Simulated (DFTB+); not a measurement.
**C3H4OS (SMILES O=CC1CS1): DFTB2**

We compute a structure relaxation of C3H4OS. 

Program for the calculation: DFTB+ 25.1.

13 further runs of the same task are left out: 13 set aside as unsound or not needed.

## (1) Starting point

The species is C3H4OS (9 atoms), meant as a singlet with charge 0. As SMILES, `O=CC1CS1`. The shape is that of a GFN2-xTB optimisation. This is one conformer, not always the lowest. The run starts from this shape.

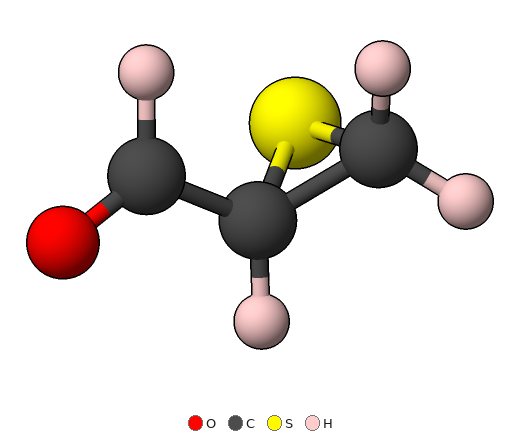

Viewed from a chosen angle; oxygen red, carbon dark grey, sulfur yellow, hydrogen pink.

## (2) A geometry optimisation at DFTB2

File start.gen:

```
9 C
O C S H
   1  1      1.300470      1.929640     -0.762940
   2  2      0.709090      1.176480     -0.042190
   3  2      0.280740     -0.186100     -0.423850
   4  2     -0.912370     -0.787750      0.234080
   5  3      0.640830     -1.436860      0.842560
   6  4      0.445400      1.442410      0.999320
   7  4      0.520260     -0.481180     -1.440210
   8  4     -1.514990     -1.473580     -0.345270
   9  4     -1.469430     -0.183050      0.938490
```

File dftb_in.hsd:

```
Geometry = GenFormat {
  <<< "start.gen"
}

Driver = GeometryOptimisation {
  Optimiser = Rational {}
  MaxSteps = 300
  Convergence {
    GradElem = 1e-05
  }
  AppendGeometries = Yes
}

Hamiltonian = DFTB {
  SCC = Yes
  SlaterKosterFiles = Type2FileNames {
    Prefix = "slakos/"
    Separator = ""
    Suffix = ".spl"
    LowerCaseTypeName = Yes
  }
  MaxAngularMomentum {
    O = "p"
    C = "p"
    S = "d"
    H = "s"
  }
  SCCTolerance = 1e-09
  Filling = Fermi {
    Temperature [K] = 300
  }
}

Analysis {
  PrintForces = Yes
}

Options {
  WriteResultsTag = Yes
}

InputVersion = 25.1
```

On the command line:

```sh
$ dftb+ > dftb.out
```

Log:

```text
|  DFTB+ development version (commit: a23bfb2)

Reading input file 'dftb_in.hsd'
Parser version: 14

--------------------------------------------------------------------------------
Reading SK-files:
./slakos/oo.spl
./slakos/oc.spl
./slakos/os.spl
./slakos/oh.spl
./slakos/cc.spl
./slakos/cs.spl
./slakos/ch.spl
./slakos/ss.spl
./slakos/sh.spl
./slakos/hh.spl
Done.

Processed input in HSD format written to 'dftb_pin.hsd'

Starting initialization...
--------------------------------------------------------------------------------
OpenMP threads:              1
Chosen random seed:          550798628
Current stacksize:           unlimited
Mode:                        Geometry optimisation relaxation
Self consistent charges:     Yes
SCC-tolerance:                 0.100000E-08
Max. scc iterations:                    100
Shell resolved Hubbard:      No
Spin polarisation:           No
Nr. of up electrons:            14.000000
Nr. of down electrons:          14.000000
Periodic boundaries:         No
Electronic solver:           Relatively robust
Mixer:                       Broyden mixer
Mixing parameter:                  0.200000
Nr. of chrg. vec. in memory:            100
Max. SCC-cycles:                        100
[... 123 lines left out ...]
Total Energy:                      -12.3649875298 H         -336.4684 eV
[... 364 lines left out ...]
total energy  -1.2365152E+01 H       energy change -8.8445157E-07 H
[... 394 lines left out ...]
Total Mermin free energy:          -12.3651527853 H         -336.4729 eV
[... 388 lines left out ...]
 iSCC Total electronic   Diff electronic      SCC error
[... 388 lines left out ...]
Force related energy:              -12.3651528668 H         -336.4729 eV
[... 395 lines left out ...]
Total Energy:                      -12.3651528910 H         -336.4729 eV
[... 382 lines left out ...]
total energy  -1.2365153E+01 H       energy change -7.9168849E-10 H
[... 395 lines left out ...]
Total Mermin free energy:          -12.3651529204 H         -336.4729 eV
[... 388 lines left out ...]
 iSCC Total electronic   Diff electronic      SCC error
[... 380 lines left out ...]
Force related energy:              -12.3651529367 H         -336.4729 eV
[... 376 lines left out ...]
Total Energy:                      -12.3651529423 H         -336.4729 eV
[... 252 lines left out ...]
 iSCC Total electronic   Diff electronic      SCC error
[... 19 lines left out ...]
 iSCC Total electronic   Diff electronic      SCC error
[... 19 lines left out ...]
 iSCC Total electronic   Diff electronic      SCC error
[... 19 lines left out ...]
 iSCC Total electronic   Diff electronic      SCC error
[... 19 lines left out ...]
 iSCC Total electronic   Diff electronic      SCC error
[... 19 lines left out ...]
 iSCC Total electronic   Diff electronic      SCC error
[... 11 lines left out ...]
total energy  -1.2365153E+01 H       energy change -2.1252688E-10 H
[... 3 lines left out ...]
--------------------------------------------------------------------------------

***  Geometry step: 210

 iSCC Total electronic   Diff electronic      SCC error
    1   -0.12638729E+02    0.00000000E+00    0.27462906E-06
    2   -0.12638729E+02   -0.29379253E-07    0.14441899E-06
    3   -0.12638729E+02   -0.14210855E-13    0.47341087E-07
    4   -0.12638729E+02    0.35527137E-14    0.11374739E-07
    5   -0.12638729E+02    0.00000000E+00    0.72683903E-09

Total Energy:                      -12.3651529467 H         -336.4729 eV
Extrapolated to 0K:                -12.3651529467 H         -336.4729 eV
Total Mermin free energy:          -12.3651529467 H         -336.4729 eV
Force related energy:              -12.3651529467 H         -336.4729 eV

total energy  -1.2365153E+01 H       energy change -2.1016433E-10 H
gradient norm  1.4437037E-05 H/a0    max. gradient  9.9950512E-06 H/a0
step length    1.4517571E-05 a0      max. step      1.0048045E-05 a0

Geometry converged

--------------------------------------------------------------------------------
--------------------------------------------------------------------------------
Pre-SCC initialisation                 +       0.01 (  1.9%)       0.01 (  1.2%)
SCC                                    +       0.51 ( 83.1%)       0.57 ( 85.1%)
Post-SCC processing                    +       0.09 ( 14.8%)       0.09 ( 13.5%)
--------------------------------------------------------------------------------
Missing                                +       0.00 (  0.3%)       0.00 (  0.2%)
Total                                  =       0.61 (100.0%)       0.67 (100.0%)
--------------------------------------------------------------------------------
```

detailed.out:

```text
Fermi distribution function

Geometry optimization step: 210

********************************************************************************
 iSCC Total electronic   Diff electronic      SCC error
    5   -0.12638729E+02    0.00000000E+00    0.72683903E-09
********************************************************************************

 Total charge:     0.00000000

 Atomic gross charges (e)
 Atom           Charge
    1      -0.30116904
    2       0.29653439
    3      -0.03952812
    4      -0.06638831
    5      -0.14251345
    6       0.00471360
    7       0.09103638
    8       0.08155277
    9       0.07576178

Nr. of electrons (up):     28.00000000
Atom populations (up)
 Atom       Population
    1       6.30116904
    2       3.70346561
    3       4.03952812
    4       4.06638831
    5       6.14251345
    6       0.99528640
    7       0.90896362
    8       0.91844723
    9       0.92423822

l-shell populations (up)
 Atom Sh.   l       Population
    1   1   0       1.74256134
    1   2   1       4.55860770
    2   1   0       1.16763197
    2   2   1       2.53583363
    3   1   0       1.24358703
    3   2   1       2.79594110
    4   1   0       1.26045797
    4   2   1       2.80593034
    5   1   0       1.85263681
    5   2   1       4.24736535
    5   3   2       0.04251129
    6   1   0       0.99528640
    7   1   0       0.90896362
    8   1   0       0.91844723
    9   1   0       0.92423822

Orbital populations (up)
 Atom Sh.   l   m       Population  Label
    1   1   0   0       1.74256134  s
    1   2   1  -1       1.63372721  p_y
    1   2   1   0       1.62569965  p_z
    1   2   1   1       1.29918084  p_x
    2   1   0   0       1.16763197  s
    2   2   1  -1       0.85032857  p_y
    2   2   1   0       0.88157707  p_z
    2   2   1   1       0.80392800  p_x
    3   1   0   0       1.24358703  s
    3   2   1  -1       0.88368775  p_y
    3   2   1   0       0.89699469  p_z
    3   2   1   1       1.01525865  p_x
    4   1   0   0       1.26045797  s
    4   2   1  -1       0.98053293  p_y
    4   2   1   0       0.98425238  p_z
    4   2   1   1       0.84114503  p_x
    5   1   0   0       1.85263681  s
    5   2   1  -1       1.50944619  p_y
    5   2   1   0       1.53698736  p_z
    5   2   1   1       1.20093180  p_x
    5   3   2  -2       0.00814061  d_xy
    5   3   2  -1      -0.00369662  d_yz
    5   3   2   0       0.01433901  d_z2
    5   3   2   1       0.01089364  d_xz
    5   3   2   2       0.01283465  d_x2-y2
    6   1   0   0       0.99528640  s
    7   1   0   0       0.90896362  s
    8   1   0   0       0.91844723  s
    9   1   0   0       0.92423822  s

Fermi level:                        -0.1649400508 H           -4.4882 eV
Band energy:                       -12.4495061644 H         -338.7683 eV
TS:                                  0.0000000000 H            0.0000 eV
Band free energy (E-TS):           -12.4495061644 H         -338.7683 eV
Extrapolated E(0K):                -12.4495061644 H         -338.7683 eV
Input / Output electrons (q):     28.0000000000     28.0000000000

Energy H0:                         -12.6540951517 H         -344.3354 eV
Energy SCC:                          0.0153664331 H            0.4181 eV
Total Electronic energy:           -12.6387287186 H         -343.9173 eV
Repulsive energy:                    0.2735757719 H            7.4444 eV
Total energy:                      -12.3651529467 H         -336.4729 eV
Extrapolated to 0:                 -12.3651529467 H         -336.4729 eV
Total Mermin free energy:          -12.3651529467 H         -336.4729 eV
Force related energy:              -12.3651529467 H         -336.4729 eV

Non-constrained calculation

SCC converged

Full geometry written in geo_end.{xyz|gen}

Total Forces
    1      0.000003966524     -0.000000757745      0.000003687513
    2     -0.000000987228     -0.000000779611     -0.000000284638
    3      0.000000755078     -0.000000877069     -0.000001655192
[... 5 lines of this table left out ...]
    9      0.000005002850      0.000002686700      0.000001666496

Maximal derivative component:        0.999505E-05 au

Dipole moment:   -0.77705718   -0.23141291    0.02947997 au
Dipole moment:   -1.97508251   -0.58819300    0.07493063 Debye

Geometry converged
```

Run time: 0.72 s. Hardware: 1 thread of Intel Xeon 6975P-C (Granite Rapids), shared host.

Step by step:

```csv
step,energy from the first frame kept (eV)
0,0.0000
9,-0.0764
18,-0.0777
27,-0.0780
36,-0.0780
45,-0.0780
54,-0.0780
63,-0.0780
72,-0.0780
81,-0.0780
90,-0.0780
99,-0.0780
108,-0.0780
117,-0.0780
126,-0.0780
135,-0.0780
144,-0.0780
153,-0.0780
162,-0.0780
171,-0.0780
180,-0.0780
189,-0.0780
198,-0.0780
207,-0.0780
210,-0.0780
```

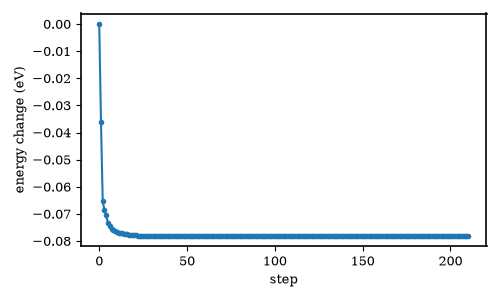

Energy along the run.

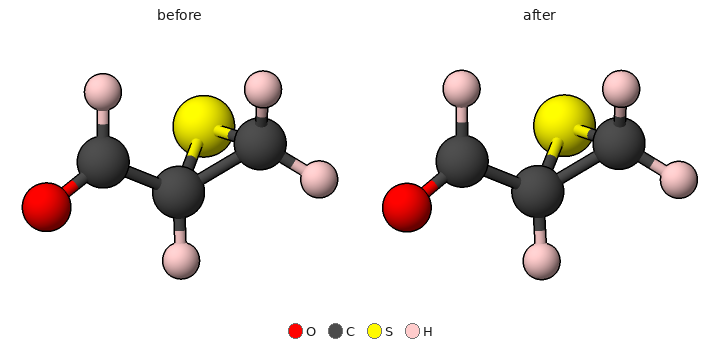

Before and after, at one scale.

After the run. Bond lengths: O1–C2 1.195 Å, C2–C3 1.500 Å, C3–C4 1.481 Å, C3–S5 1.851 Å, C4–S5 1.819 Å, C2–H6 1.152 Å, C3–H7 1.103 Å, C4–H8 1.098 Å, C4–H9 1.100 Å. Some angles: O1–C2–C3 123.4°, C2–C3–C4 118.7°, C2–C3–S5 115.0°, C4–C3–S5 65.1°, C3–C4–S5 67.3°, C3–S5–C4 47.6°, O1–C2–H6 122.3°, C3–C2–H6 114.3°, C2–C3–H7 115.4°, C4–C3–H7 117.8°.

## (3) Summary of results

At DFTB2:

| quantity | value |
| --- | --- |
| total energy at the end | -12.36515 Eh |
| dipole moment | 2.06 D |
| HOMO energy | -6.06 eV |
| LUMO energy | -2.92 eV |
| HOMO–LUMO gap | 3.14 eV |

In words: At the final geometry: Bond lengths: O1–C2 1.195 Å, C2–C3 1.500 Å, C3–C4 1.481 Å, C3–S5 1.851 Å, C4–S5 1.819 Å, C2–H6 1.152 Å, C3–H7 1.103 Å, C4–H8 1.098 Å, C4–H9 1.100 Å. Some angles: O1–C2–C3 123.4°, C2–C3–C4 118.7°, C2–C3–S5 115.0°, C4–C3–S5 65.1°, C3–C4–S5 67.3°, C3–S5–C4 47.6°, O1–C2–H6 122.3°, C3–C2–H6 114.3°, C2–C3–H7 115.4°, C4–C3–H7 117.8°. The dipole comes from point charges on the atoms alone, without atomic dipoles, so it is partial. The optimisation took 210 steps and changed the energy by -0.078 eV.
